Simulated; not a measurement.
CH3AlF2

```xyz
7

F     0.4267    0.0003    0.9068
C    -0.2181   -1.1574   -0.0067
F     0.8110   -1.7863   -0.5760
Al   -0.7516    0.6991   -0.4914
H    -0.6602   -1.8120    0.7763
H    -2.0950    1.2592    0.1583
H     0.1135    1.4106   -1.6231
```

Level of theory: RKS PBE-D4/def2-SVP.

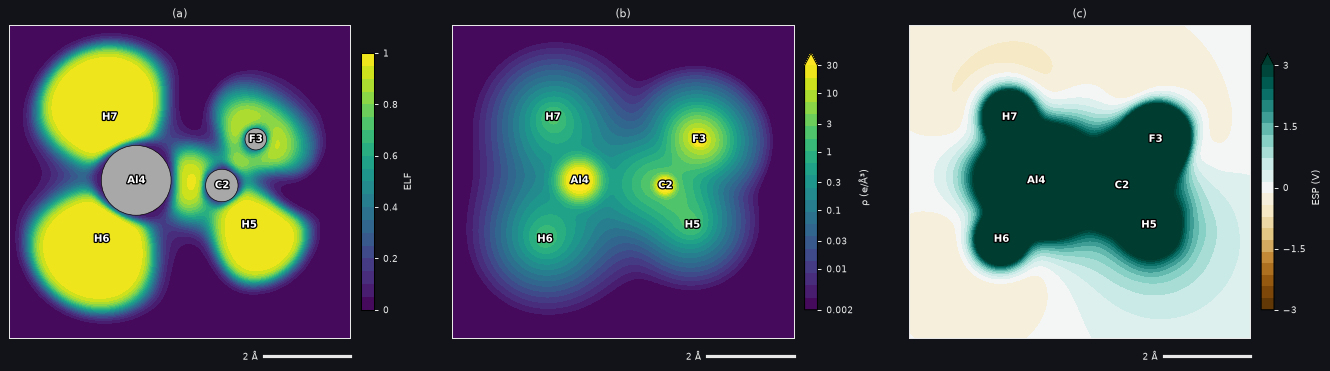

Figure 1. (a) electron localisation function; (b) electron density; (c) electrostatic potential on the plane of atoms F3, C2 and Al4. Grey discs cover the atomic cores in the ELF map.

Read the bonding off the picture.

- The section cuts through C, F, Al and H sites.
- C–F (1.33 Å): the density is about 2.3 e/Å³ at the midpoint; the ELF peaks at about 0.85 between the atoms (a polar covalent bond).
- C–Al (1.99 Å): ρ is about 0.63 e/Å³ halfway; the ELF peaks at about 0.95 in the valence shell of C, 0.7 Å from its nucleus, and is about 0.80 at the midpoint.
- C–H (1.11 Å): ρ at the midpoint is about 2 e/Å³; the ELF climbs to about 1 towards the hydrogen, as it does in any bond to H: an ordinary covalent bond to hydrogen.
- Al–H (1.59 Å): ρ is about 0.53 e/Å³ halfway; the ELF climbs to about 1 towards the hydrogen.
- The ELF also peaks beside F3, away from the bonds: lone-pair regions.
- In this plane, outside the dense part of the molecule, the potential is most negative (−0.5 V) near H7.

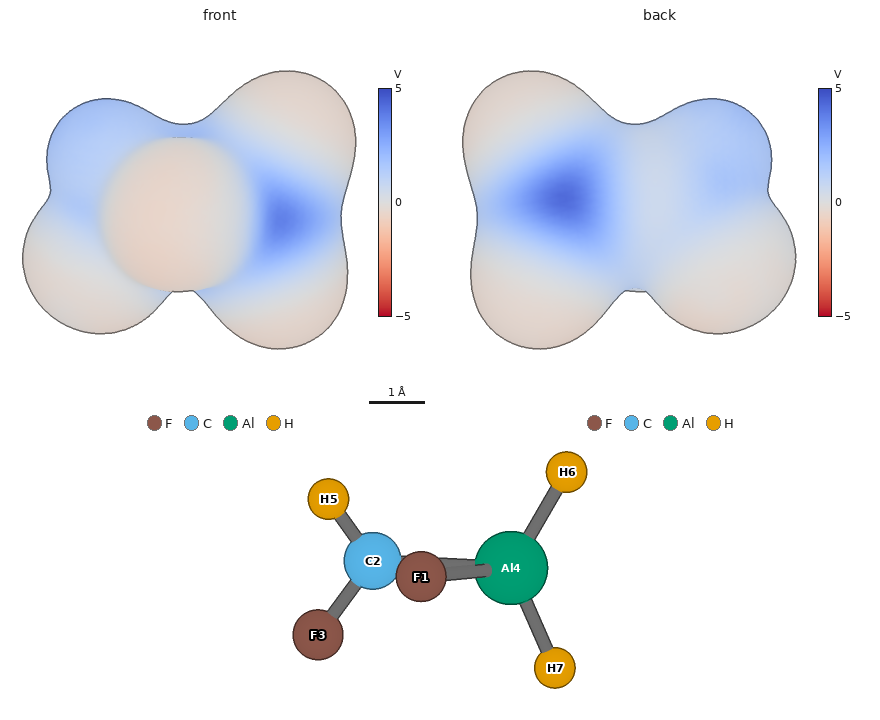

Figure 2. The molecular electrostatic potential painted on the density surface at 0.004 e/bohr³, seen from the front and from behind; red is negative and blue positive. The bare structure is drawn below in the same view.

Describe the electrostatic potential map.

The most negative region (about −0.5 V) lies over F1, the most positive (about +4.1 V) over Al4.

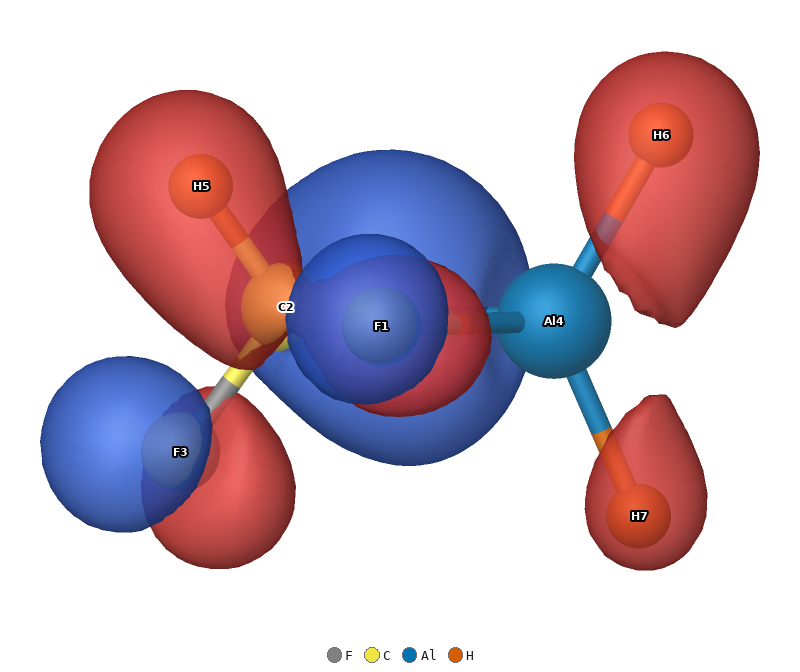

Figure 3. The HOMO at ±0.1 Å⁻³ᐟ² (red and blue are the two phases), seen across its widest extent.

What is the character of this orbital?

Its weight (Hirshfeld) is mainly on C2 (about 40 %), F3 (about 20 %), Al4 (about 20 %), F1 (about 10 %) and H5 (about 5 %). Its energy is −6.68 eV.

Cost: the PBE-D4/def2-SVP relaxation behind this (7 atoms in its input) took 98 s (wall time) on one thread of Intel Xeon Platinum 8375C (Ice Lake), with a peak memory of 0.15 GiB. The command was `dft run input.yaml --threads 1 --pin off --max-ram 2048MiB --backend cpu --events-out ev --progress --plain --runs-dir out`. The host was shared, so the time is rough. The program was a development build.
